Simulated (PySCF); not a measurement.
**NMR shielding calculation of C₄H₇ClO**

- system: C₄H₇ClO
- method: GIAO PBE0/def2-TZVP NMR shielding, non-relativistic, gas phase (PySCF 2.14.0)

The geometry comes from this level: GFN2-xTB. It belongs to a series of runs on one base structure; here: PBE0/def2-TZVP; guess atom; conv 1e-11. Figures and captions count atoms from 1; the log counts them from 0 in places.

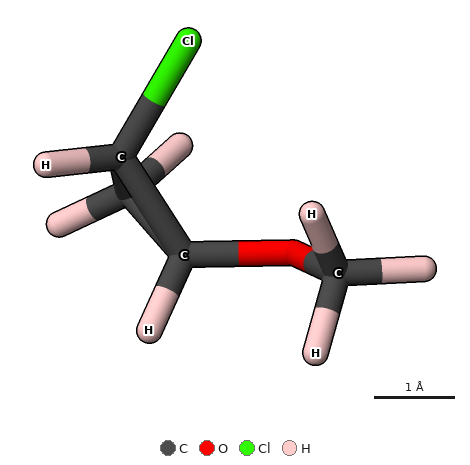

The structure as given in the input (stick view, seen at a tilt). Bond lengths as drawn: C–C 1.50 to 1.51 Å, C–Cl 1.75 Å, C–H 1.08 to 1.10 Å and C–O 1.38 to 1.41 Å.

Input
```
{"job": {"kind": "nmr", "xc": "PBE0", "basis": "def2-TZVP", "pop": false, "scf": {"guess": "atom", "conv": 1e-11}}, "charge": 0, "multiplicity": 1}
C      1.941166     0.091167     0.456792
O      0.959665     0.107742    -0.558445
C     -0.216545    -0.523325    -0.196983
C     -1.470632    -0.094239    -0.894486
C     -1.288713     0.225253     0.558452
Cl    -1.010335     1.896155     1.014904
H      2.225572    -0.937217     0.710534
H      2.802444     0.619176     0.054176
H      1.591401     0.597641     1.361290
H     -0.095523    -1.576850     0.061883
H     -1.363873     0.722806    -1.590593
H     -2.201254    -0.836028    -1.176554
H     -1.877762    -0.291794     1.302711
```

The first line tells a small driver script what to run in PySCF; the rest is the geometry in Å.

Machine: 1 CPU thread, shared host.

Launched with:
```bash
OMP_NUM_THREADS=1 python <driver script> task.json out
```

The program's output
```
final grid: 105392 points
cycle   1  E = -691.3985076876  dE =  1.803e+00  |g| = 1.104e+00  |ddm| = 2.844e+00
cycle   2  E = -691.1960892422  dE =  2.024e-01  |g| = 1.422e+00  |ddm| = 3.395e+00
cycle   3  E = -691.6830015556  dE = -4.869e-01  |g| = 1.844e-01  |ddm| = 2.685e+00
cycle   4  E = -691.6888753754  dE = -5.874e-03  |g| = 7.171e-02  |ddm| = 1.879e-01
cycle   5  E = -691.6897841018  dE = -9.087e-04  |g| = 2.091e-02  |ddm| = 6.545e-02
cycle   6  E = -691.6898653781  dE = -8.128e-05  |g| = 5.460e-03  |ddm| = 1.926e-02
cycle   7  E = -691.6898713104  dE = -5.932e-06  |g| = 1.371e-03  |ddm| = 6.312e-03
cycle   8  E = -691.6898717378  dE = -4.273e-07  |g| = 3.015e-04  |ddm| = 1.347e-03
cycle   9  E = -691.6898717561  dE = -1.838e-08  |g| = 1.146e-04  |ddm| = 3.485e-04
cycle  10  E = -691.6898717591  dE = -2.995e-09  |g| = 1.581e-05  |ddm| = 9.689e-05
cycle  11  E = -691.6898717592  dE = -5.309e-11  |g| = 5.043e-06  |ddm| = 1.734e-05
cycle  12  E = -691.6898717592  dE = -3.524e-12  |g| = 3.108e-06  |ddm| = 7.669e-06
converged SCF energy = -691.6898717592

GIAO shielding tensors (ppm)
atom      isotropic    diamagn.    paramagn.     s11        s22        s33       span
  0 C      129.025     245.107    -116.082    100.000    100.558    186.517     86.517
  1 O      307.944     387.960     -80.016    282.246    296.716    344.870     62.624
  2 C      128.949     242.192    -113.243     87.632    105.534    193.680    106.047
  3 C      171.507     250.087     -78.580    143.547    167.137    203.837     60.290
  4 C      150.317     243.093     -92.776    112.585    132.292    206.075     93.490
  5 Cl     856.717    1145.505    -288.788    670.138    804.698   1095.316    425.178
  6 H       28.565      29.659      -1.094     24.725     26.173     34.798     10.073
  7 H       28.234      29.227      -0.993     24.459     25.334     34.910     10.451
  8 H       28.088      30.055      -1.967     22.583     28.322     33.358     10.775
  9 H       28.739      30.920      -2.181     23.096     27.638     35.483     12.387
 10 H       31.045      30.584       0.461     26.099     29.704     37.331     11.232
 11 H       30.929      30.151       0.778     25.754     26.307     40.724     14.970
 12 H       28.958      30.089      -1.131     21.671     27.406     37.797     16.126
```

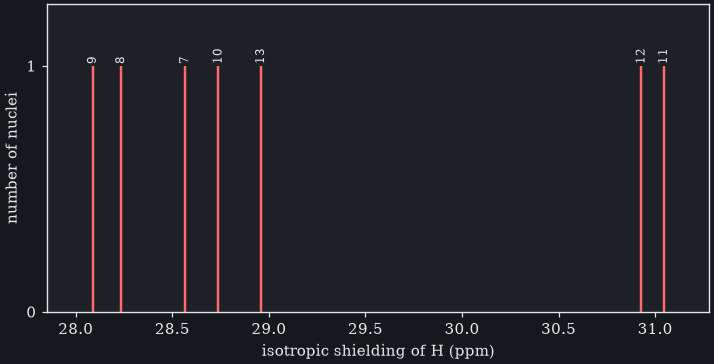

Isotropic shieldings of the hydrogen nuclei in this fixed geometry, labelled by atom number; shielding grows to the right, so chemical shift grows to the left. The least shielded is H9 (28.1 ppm), the most shielded H11 (31.0 ppm).

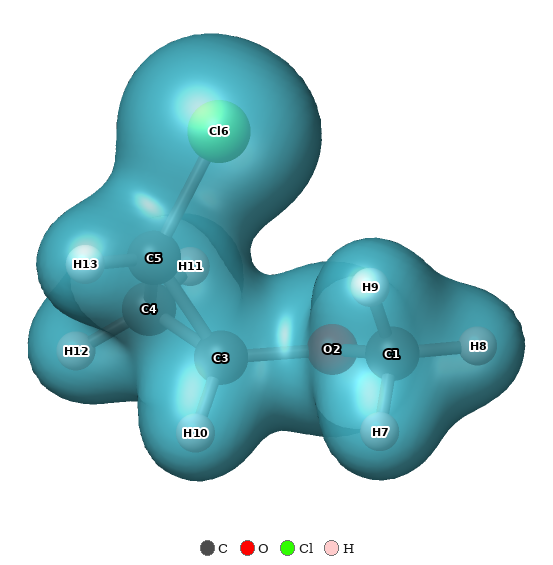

Isosurface of the total electron density at 0.2 e/Å³ (cyan), seen at a tilt. At this value the surface is in one piece. On the grid the lowest density along these lines, outside the cores, is 1.9 e/Å³ (C–O, 1.38 Å), 1.7 e/Å³ (C–C, 1.50 Å), 1.3 e/Å³ (C–Cl, 1.75 Å) and 1.9 e/Å³ (C–H, 1.08 Å).

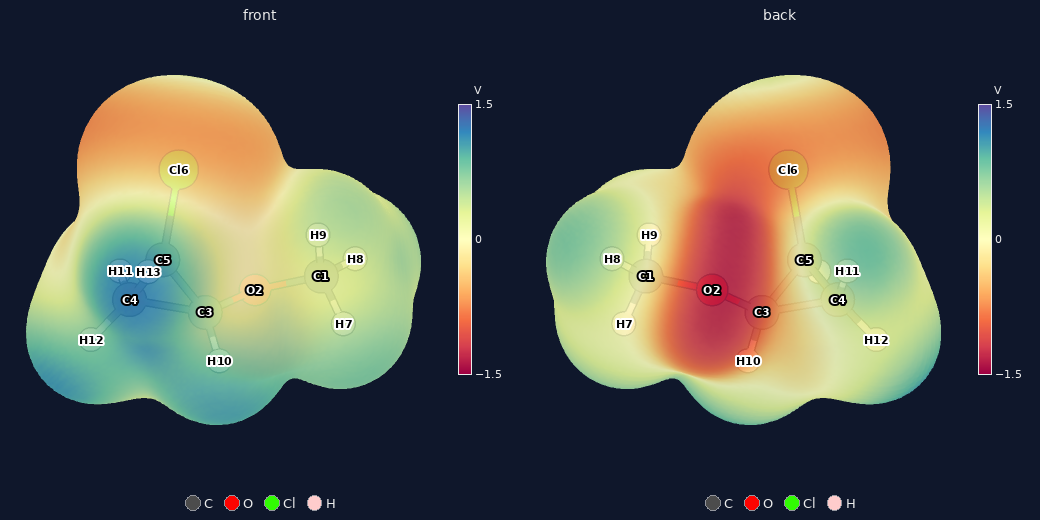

The electrostatic potential painted on the density surface at 0.002 e/bohr³, seen at a tilt and from behind; red is negative and blue positive. Its dipole moment is 2.03 D.

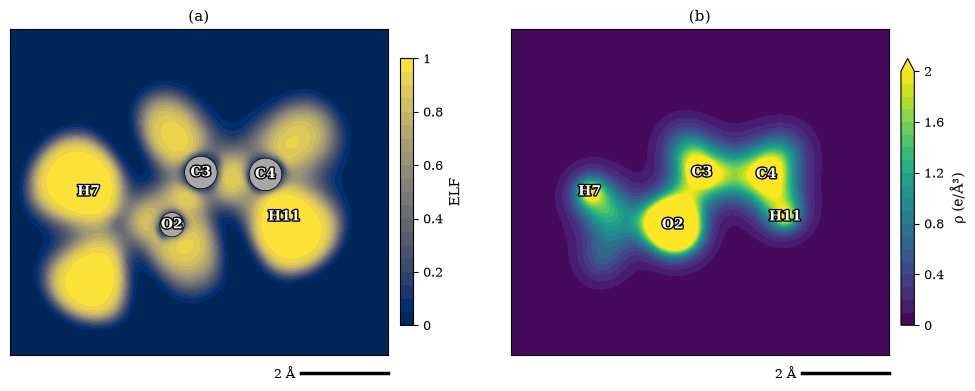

(a) electron localisation function; (b) total electron density on the plane of atoms O2, C3 and C4. Grey discs, where drawn, cover atomic cores. The section cuts through O, C and H sites. C–H (1.08 Å): ρ is about 2.1 e/Å³ halfway; the ELF climbs to about 1 towards the hydrogen, as it does in any bond to H (a covalent bond by its length).

Results in brief

- outcome: converged
- total energy: −691.689872 hartree
- HOMO: −7.19 eV
- LUMO: 0.79 eV
- dipole moment: 2.03 D
- isotropic shielding, C: 128.9 to 171.5 ppm
- isotropic shielding, O: 307.9 ppm
- isotropic shielding, Cl: 856.7 ppm
- isotropic shielding, H: 28.1 to 31.0 ppm
- wall time: 33 s
- peak memory: 0.86 GiB

Remarks

Settings chosen away from the usual ones: PBE0/def2-TZVP; guess atom; conv 1e-11.

Hardware used: one thread of Arm Neoverse V2. The machine was shared with other jobs.
